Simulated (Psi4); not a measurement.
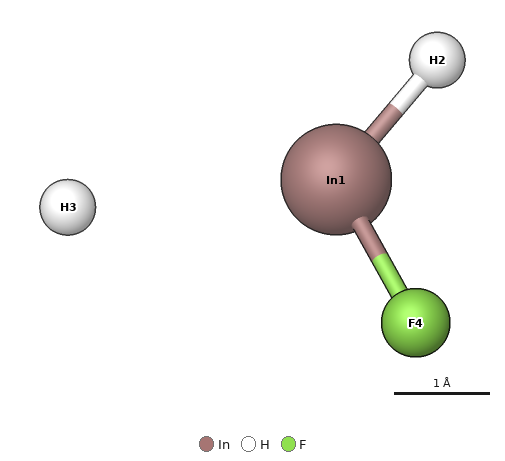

*The input geometry (ball-and-stick view, seen at a tilt; atoms are numbered from 1 in the order of the input). Sticks mark near contacts.*

Bond lengths as drawn: F–In 1.95 Å and H–In 1.69 Å.

## Single-point calculation of InH2F

System: InH2F.
Method: QCISD/def2-TZVP, RHF, core potentials def2 (Psi4 1.11).

A bond length was changed on purpose from its optimised value.

The input (calc.dat):
```
memory 1600 mb

molecule m {
  In     0.741626    -0.857095     0.012879
  H      2.423646    -1.048195     0.026649
  H     -0.891440     1.509340    -0.018860
  F     -0.256494    -2.527335     0.018529
  units angstrom
  no_reorient
  no_com
}

set globals {
  num_frozen_docc 5
}

e_tot, wfn = energy("qcisd/def2-TZVP", return_wfn=True)
```

Launch command:
```bash
psi4 -i calc.dat -o calc.out -n 1
```

Log:
```
Psi4 1.11 release

   => Loading Basis Set <=

    Name: DEF2-TZVP
    Role: ORBITAL
    Keyword: BASIS

    !!!  WARNING: ECP capability is in beta. Please check occupations closely.  !!!

         ---------------------------------------------------------
                                   SCF
                              RHF Reference
                        1 Threads,   1525 MiB Core
         ---------------------------------------------------------

  ==> Geometry <==

    Molecular point group: c1
    Full point group: C1

    Geometry (in Angstrom), charge = 0, multiplicity = 1:

       Center              X                  Y                   Z               Mass
    ------------   -----------------  -----------------  -----------------  -----------------
         IN           0.741626000000    -0.857095000000     0.012879000000   114.903878776000
         H            2.423646000000    -1.048195000000     0.026649000000     1.007825032230
         H           -0.891440000000     1.509340000000    -0.018860000000     1.007825032230
         F           -0.256494000000    -2.527335000000     0.018529000000    18.998403162730

  Running in c1 symmetry.

  Rotational constants: A =      0.36951  B =      0.07181  C =      0.06013 [cm^-1]
  Rotational constants: A =  11077.51895  B =   2152.95467  C =   1802.61094 [MHz]
  Nuclear repulsion =   64.677974364736357

  Charge       = 0
  Multiplicity = 1
  Electrons    = 32
  Nalpha       = 16
  Nbeta        = 16

  ==> Algorithm <==

  SCF Algorithm Type is PK.
  DIIS enabled.
  MOM disabled.
  Fractional occupation disabled.
  Guess Type is SAD.
  Energy threshold   = 1.00e-08
  Density threshold  = 1.00e-08
  Integral threshold = 1.00e-12

  ==> Primary Basis <==

  Basis Set: DEF2-TZVP
    Blend: DEF2-TZVP
    Number of shells: 35
    Number of basis functions: 93
    Number of Cartesian functions: 107
    Spherical Harmonics?: true
    Max angular momentum: 3

  Core potential: DEF2-TZVP
    Number of shells: 4
    Number of ECP primitives: 18
    Number of ECP core electrons: 28
    Max angular momentum: 3

  ==> Integral Setup <==

  Using in-core PK algorithm.
   Calculation information:
      Number of atoms:                   4
      Number of AO shells:              35
      Number of primitives:             61
      Number of atomic orbitals:       107
      Number of basis functions:        93

      Integral cutoff                 1.00e-12
      Number of threads:                 1

  Performing in-core PK
  Using 19110012 doubles for integral storage.
  We computed 175908 shell quartets total.
  Whereas there are 198765 unique shell quartets.

  ==> DiskJK: Disk-Based J/K Matrices <==

    J tasked:                  Yes
    K tasked:                  Yes
    wK tasked:                  No
    Memory [MiB]:             1144
    Schwarz Cutoff:          1E-12

  Minimum eigenvalue in the overlap matrix is 2.8192515163E-03.
  Reciprocal condition number of the overlap matrix is 6.7690061690E-04.
    Using symmetric orthogonalization.

  ==> Pre-Iterations <==

  SCF Guess: Superposition of Atomic Densities via on-the-fly atomic UHF (no occupation information).

   -------------------------
    Irrep   Nso     Nmo
   -------------------------
     A         93      93
   -------------------------
    Total      93      93
   -------------------------

  ==> Iterations <==

                        Total Energy        Delta E     RMS |[F,P]|

   @RHF iter SAD:  -288.13803582747090   -2.88138e+02   0.00000e+00
   @RHF iter   1:  -289.66941573081664   -1.53138e+00   5.52162e-03 DIIS/ADIIS
   @RHF iter   2:  -289.71896783803345   -4.95521e-02   4.19616e-03 DIIS/ADIIS
   @RHF iter   3:  -289.75909170942646   -4.01239e-02   3.13961e-04 DIIS/ADIIS
   @RHF iter   4:  -289.75944553378014   -3.53824e-04   1.12722e-04 DIIS/ADIIS
   @RHF iter   5:  -289.75951703709131   -7.15033e-05   2.42588e-05 DIIS
   @RHF iter   6:  -289.75952427443559   -7.23734e-06   7.12805e-06 DIIS
   @RHF iter   7:  -289.75952489524218   -6.20807e-07   2.47638e-06 DIIS
   @RHF iter   8:  -289.75952497329882   -7.80566e-08   6.25968e-07 DIIS
   @RHF iter   9:  -289.75952497705765   -3.75883e-09   9.76145e-08 DIIS
   @RHF iter  10:  -289.75952497717202   -1.14369e-10   2.24247e-08 DIIS
   @RHF iter  11:  -289.75952497717623   -4.20641e-12   6.04781e-09 DIIS
  Energy and wave function converged.

  ==> Post-Iterations <==

    Orbital Energies [Eh]
    ---------------------

    Doubly Occupied:

       1A    -26.228562     2A     -5.446923     3A     -3.709476
       4A     -3.701072     5A     -3.699678     6A     -1.501458
       7A     -1.095231     8A     -1.091660     9A     -1.089765
      10A     -1.086567    11A     -1.080468    12A     -0.628292
      13A     -0.589561    14A     -0.586117    15A     -0.512062
      16A     -0.335779

    Virtual:

      17A     -0.012531    18A      0.004783    19A      0.062407
      20A      0.099265    21A      0.132778    22A      0.175299
      23A      0.197508    24A      0.235120    25A      0.245292
      26A      0.277175    27A      0.296943    28A      0.343198
      29A      0.379797    30A      0.460716    31A      0.491515
      32A      0.644899    33A      0.682992    34A      0.692229
      35A      0.760222    36A      0.804441    37A      0.831566
      38A      0.834732    39A      0.837556    40A      0.839982
      41A      0.950039    42A      0.961371    43A      0.995561
      44A      1.055355    45A      1.123841    46A      1.134529
      47A      1.171695    48A      1.206377    49A      1.264972
      50A      1.392935    51A      1.721748    52A      1.734490
      53A      1.874611    54A      1.943277    55A      1.952515
      56A      2.245427    57A      2.291132    58A      2.323031
      59A      2.398059    60A      2.415738    61A      2.430942
      62A      2.432242    63A      2.476304    64A      2.479519
      65A      2.528356    66A      2.600771    67A      2.656092
      68A      2.715778    69A      2.905898    70A      3.028741
      71A      3.325518    72A      3.746566    73A      3.755765
      74A      4.043967    75A      4.414345    76A      7.444128
      77A      7.445886    78A      7.450555    79A      7.451672
      80A      7.452004    81A      7.456832    82A      7.466522
      83A      8.937603    84A      8.940383    85A      9.067195
      86A      9.084532    87A      9.345736    88A     38.285893
      89A     39.290518    90A     39.446428    91A     39.561789
      92A     58.606244    93A    125.570509

    Final Occupation by Irrep:
              A
    DOCC [    16 ]
    NA   [    16 ]
    NB   [    16 ]

  @RHF Final Energy:  -289.75952497717623

   => Energetics <=

    Nuclear Repulsion Energy =             64.6779743647363574
    One-Electron Energy =                -604.1096576676441146
    Two-Electron Energy =                 249.6721583257315729
    Total Energy =                       -289.7595249771762269

Computation Completed

Properties will be evaluated at   0.000000,   0.000000,   0.000000 [a0]

Properties computed using the SCF density matrix

 Multipole Moments:

 ------------------------------------------------------------------------------------
     Multipole            Electronic (a.u.)      Nuclear  (a.u.)        Total (a.u.)
 ------------------------------------------------------------------------------------

 L = 1.  Multiply by 2.5417464519 to convert [e a0] to [Debye]
 Dipole X            :        -26.7277762           27.9639896            1.2362134
 Dipole Y            :         76.2567942          -76.1254721            0.1313221
 Dipole Z            :         -0.8319776            0.8409451            0.0089675
 Magnitude           :                                                    1.2432013

 ------------------------------------------------------------------------------------

	total time  =          2 seconds =       0.03 minutes
 MINTS: Wrapper to libmints.

   Calculation information:
      Number of threads:                 1
      Number of atoms:                   4
      Number of AO shells:              35
      Number of SO shells:              35
      Number of primitives:             61
      Number of atomic orbitals:       107
      Number of basis functions:        93

      Number of irreps:                  1
      Integral cutoff                 1.00e-12
      Number of functions per irrep: [  93 ]

 OEINTS: Overlap, kinetic, potential, dipole, and quadrupole integrals
         stored in file 35.

      Computing two-electron integrals...done
      Computed 7733901 non-zero two-electron integrals.
        Stored in file 33.

        ==> Transform all two-electron integrals <==

	Presorting SO-basis two-electron integrals.
	Sorting File: SO Ints (nn|nn) nbuckets = 1
	Constructing frozen core operators
	Starting first half-transformation.
	Sorting half-transformed integrals.
	First half integral transformation complete.
	Starting second half-transformation.
	Two-electron integral transformation complete.

	total time  =          3 seconds =       0.05 minutes

        **********************************************************
        *                                                        *
        *                   CCSD Integral Sort                   *
        *                                                        *
        **********************************************************

        CC integral sort will use                    412.81 mb

        Number of (ab|cd) temporary files:                2
        Number of (ab|ci) temporary files:                3
        Starting temporary file number:                 270

        Initial sort........done.

        Sort (IJ|KL)........done.
        Sort (IJ|KA) 1/2....done.
        Sort (IJ|KA) 2/2....done.
        Sort (IA|JB)........done.
        Sort (IJ|AB)........done.
        Sort (IA|BC) 1/3....done.
        Sort (IA|BC) 2/3....done.
        Sort (IA|BC) 3/3....done.
        Sort (AB|CD) 1/2....done.
        Sort (AB|CD) 2/2....done.

	total time  =          1 seconds =       0.02 minutes

        *****************************************************
        *                                                   *
        *                       QCISD                       *
        *                                                   *
        *****************************************************

  ==> Input parameters <==

        Freeze core orbitals?                 yes
        Use frozen natural orbitals?           no
        r_convergence:                  1.000e-07
        e_convergence:                  1.000e-06
        Number of DIIS vectors:                 8
        Number of frozen core orbitals:         5
        Number of active occupied orbitals:    11
        Number of active virtual orbitals:     77
        Number of frozen virtual orbitals:      0

  ==> Memory <==

        available memory =                           1525.88 mb
        minimum memory requirements for QCISD =        16.54 mb

  ==> Define tiling <==

        v(ab,cd) diagrams will be evaluated in   1 blocks.
        v(ab,ci) diagrams will be evaluated in   1 blocks over ov2.
        v(ab,ci) diagrams will be evaluated in   1 blocks over ov.

  Allocate cpu memory (    85.34 mb).....done.
  Initialize cpu memory..................done.

  ==> MP4(SDQ) <==

        1st-order doubles amplitudes...............done.
        MP2 energy.................................done.
        MP3 energy.................................done.
        2nd-order singles and doubles amplitudes...done.
        MP4(SD)....................................done.
        MP4(Q).....................................done.

  Begin singles and doubles quadratic ci iterations

   Iter  DIIS          Energy       d(Energy)          |d(T)|     time
      0   0 1   -0.5547154607   -0.5547154607    0.0529967630        1
      1   1 1   -0.5560707754   -0.0013553147    0.0348523427        0
      2   2 1   -0.5599795723   -0.0039087970    0.0219346782        0
      3   3 1   -0.5632524988   -0.0032729265    0.0143332101        0
      4   4 1   -0.5629686795    0.0002838193    0.0028423361        1
      5   5 1   -0.5628117863    0.0001568932    0.0015948749        0
      6   6 1   -0.5629041176   -0.0000923313    0.0004976993        0
      7   7 1   -0.5629354917   -0.0000313741    0.0002438173        1
      8   8 1   -0.5629183878    0.0000171040    0.0000969392        0
      9   8 2   -0.5629207288   -0.0000023410    0.0000357563        0
     10   8 3   -0.5629186751    0.0000020536    0.0000152747        0
     11   8 4   -0.5629180730    0.0000006021    0.0000058323        1
     12   8 5   -0.5629184841   -0.0000004111    0.0000028168        0
     13   8 6   -0.5629185172   -0.0000000330    0.0000012466        0
     14   8 7   -0.5629184643    0.0000000529    0.0000004430        1
     15   8 8   -0.5629184543    0.0000000100    0.0000001663        0
     16   8 1   -0.5629184473    0.0000000070    0.0000000832        0

  QCISD iterations converged!

        T1 diagnostic:                         0.030146178661
        D1 diagnostic:                         0.124588274509

        OS MP2 correlation energy:            -0.385116447644
        SS MP2 correlation energy:            -0.155113591307
        MP2 correlation energy:               -0.540230038950
      * MP2 total energy:                   -290.299755016126

        OS MP2.5 correlation energy:          -0.391711282741
        SS MP2.5 correlation energy:          -0.147977343468
        MP2.5 correlation energy:             -0.539688626209
      * MP2.5 total energy:                 -290.299213603386

        OS MP3 correlation energy:            -0.398306117839
        SS MP3 correlation energy:            -0.140841095629
        MP3 correlation energy:               -0.539147213469
      * MP3 total energy:                   -290.298672190645

        OS MP4(SDQ) correlation energy:       -0.413233423580
        SS MP4(SDQ) correlation energy:       -0.138653521678
        MP4(SDQ) correlation energy:          -0.556814793921
      * MP4(SDQ) total energy:              -290.316339771097

        OS QCISD correlation energy:          -0.419430805062
        SS QCISD correlation energy:          -0.143487642209
        QCISD correlation energy:             -0.562918447270
      * QCISD total energy:                 -290.322443424447

  Total time for QCISD iterations:       3.55 s (user)
                                         1.41 s (system)
                                            5 s (total)

  Time per iteration:                    0.21 s (user)
                                         0.08 s (system)
                                         0.31 s (total)

	total time  =          5 seconds =       0.08 minutes

    Psi4 run time: 0:00:11.62
```

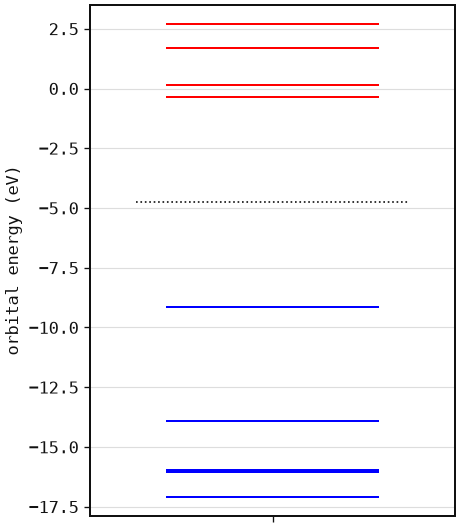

*Orbital energies near the frontier (SCF reference); the dotted line parts filled from empty levels, and levels within 0.02 eV of each other stand side by side.*

Highest filled −9.14 eV, lowest empty −0.34 eV, 8.80 eV apart.

Results in brief:

```json
{"quantity": "outcome", "value": "converged"}
{"quantity": "total energy", "value": "−290.322443 hartree"}
{"quantity": "SCF energy", "value": "−289.759525 hartree"}
{"quantity": "MP2 energy", "value": "−290.299755 hartree"}
{"quantity": "correlation energy", "value": "−0.562918 hartree"}
{"quantity": "basis functions", "value": "93"}
{"quantity": "T1 diagnostic", "value": "0.030"}
{"quantity": "HOMO of the SCF reference", "value": "−9.14 eV"}
{"quantity": "LUMO of the SCF reference", "value": "−0.34 eV"}
{"quantity": "hardware", "value": "1 thread of Intel Xeon (Granite Rapids), 128 GiB of memory available, shared host"}
{"quantity": "wall time", "value": "13 s"}
{"quantity": "peak memory", "value": "0.72 GiB"}
```

Notes:

Also noted for this run: large T1.
